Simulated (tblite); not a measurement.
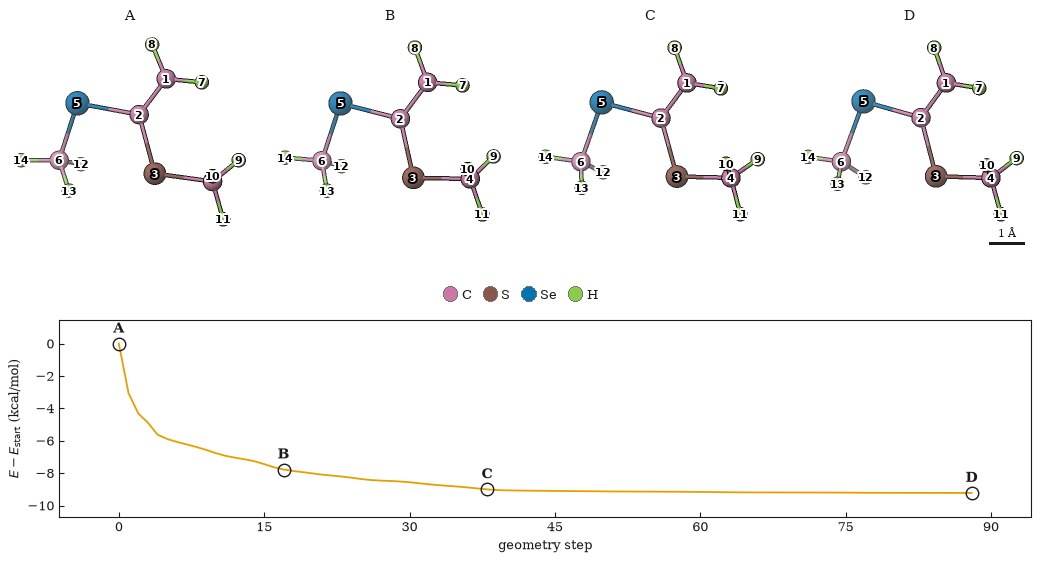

Frames of a relaxation of C4H8SSe (charge +1, multiplicity 2), marked on the history of the run. The picture is a ball-and-stick view, seen at a tilt.

These are results of tblite 0.8.0, GFN2-xTB geometry optimisation, gas phase, not measurements. 

Question: What happens along the run?

Answer: Over 88 geometry steps the energy falls by 9.22 kcal/mol. The largest move after the best rigid fit is that of H12, 0.52 Å. Largest moves by element: H 0.52 Å, S 0.38 Å, Se 0.34 Å, C 0.19 Å. Some distances before and after: C4–H11 1.141 → 1.087 Å, C6–H12 1.129 → 1.089 Å, C1–C2 1.315 → 1.347 Å, C2–S3 1.779 → 1.749 Å. Among the angles between lasting bonds that change: C2–S3–C4 114.0° → 104.4°, H10–C4–H11 104.3° → 109.6°, H12–C6–H13 104.7° → 109.9°. Among other motions, groups turn about C2–Se5 by about 25°. Cost: 0.55 s on 1 thread of Arm Neoverse V1 (shared host). From step 0 to 17: H10 moves most (0.26 Å), energy −7.77 kcal/mol. From step 17 to 38: S3 moves most (0.26 Å), energy −1.23 kcal/mol. From step 38 to 88: H12 moves most (0.22 Å), energy −0.22 kcal/mol.
